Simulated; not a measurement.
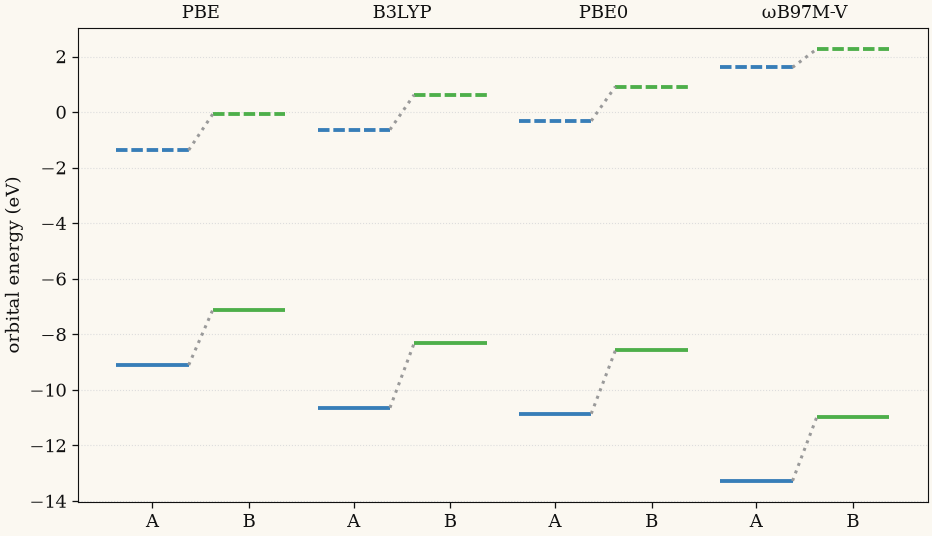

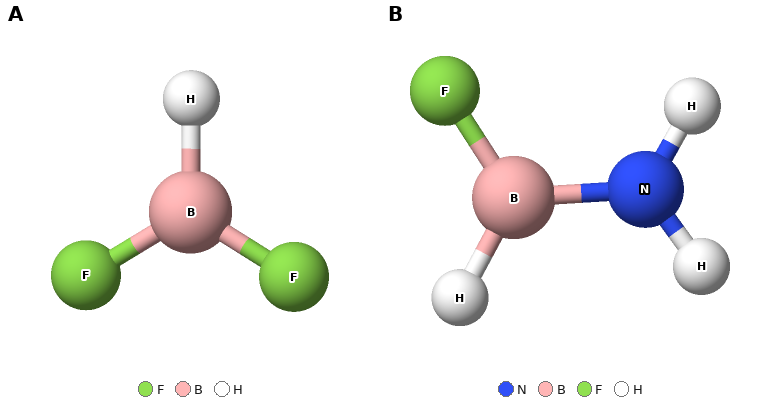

One change: A, BHF₂ (SMILES FBF), becomes B, BNH₃F (SMILES NBF). F on B is replaced by NH₂. HOMO (solid) and LUMO (dashed) computed in def2-TZVPP at PBE0-D4/def2-TZVP geometries, both minima by their frequencies, gas phase. Empty levels above zero depend strongly on the basis.

**What does the change do to HOMO and LUMO?**

PBE: the HOMO rises by 1.99 eV, the LUMO rises by 1.30 eV, and the separation goes from 7.74 to 7.05 eV. B3LYP: the HOMO rises by 2.32 eV, the LUMO rises by 1.25 eV, and the separation goes from 10.01 to 8.94 eV. PBE0: the HOMO rises by 2.28 eV, the LUMO rises by 1.24 eV, and the separation goes from 10.54 to 9.50 eV. ωB97M-V: the HOMO rises by 2.29 eV, the LUMO rises by 0.66 eV, and the separation goes from 14.88 to 13.25 eV.

**Do the functionals agree on the effect?**

They agree on the direction for both levels; the HOMO shift lies between 1.99 and 2.32 eV and the LUMO shift between 0.66 and 1.30 eV, while the separations themselves differ by up to 7.1 eV between functionals.
